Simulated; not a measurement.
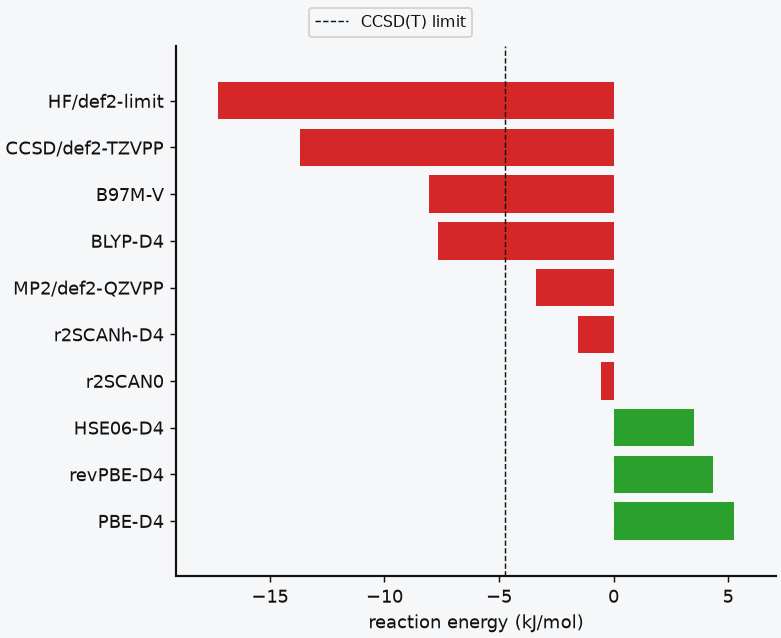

Electronic reaction energy of SiHSBr (S[Si]Br) [singlet] + SiH₄O (O[SiH3]) → Si₂H₄SO ([SiH3]O[Si]S) [singlet] + HBr (Br) (SMILES in brackets) at several levels (functionals in def2-TZVPP unless a basis is named), isolated molecules at PBE0-D4 triple-zeta geometries, minima by their frequencies, no zero-point or thermal terms. The line is frozen-core CCSD(T) at the basis limit (MP2 extrapolated from triple and quadruple zeta, plus CCSD(T) less MP2 in a smaller set). No dispersion term is added to r2SCAN0. The distance of CCSD/def2-TZVPP and MP2/def2-QZVPP to the limit includes basis error. The limit lies 7.1 kJ/mol from CCSD(T)/def2-TZVPP, so the line itself is uncertain by a part of that.

### Which level comes closest to the line (CCSD(T) limit), and which misses most?

Closest MP2/def2-QZVPP (−3.4 kJ/mol), against −4.7 kJ/mol; farthest HF/def2-limit (−17.3 kJ/mol).

### What range do the values span, the line included?

From −17.3 kJ/mol (HF/def2-limit) to 5.3 kJ/mol (PBE-D4).

Known limits of this run: no scalar relativity up to krypton; outer-core shells are correlated without core-valence functions, which makes the correlated values less sure; one conformer of each flexible molecule.
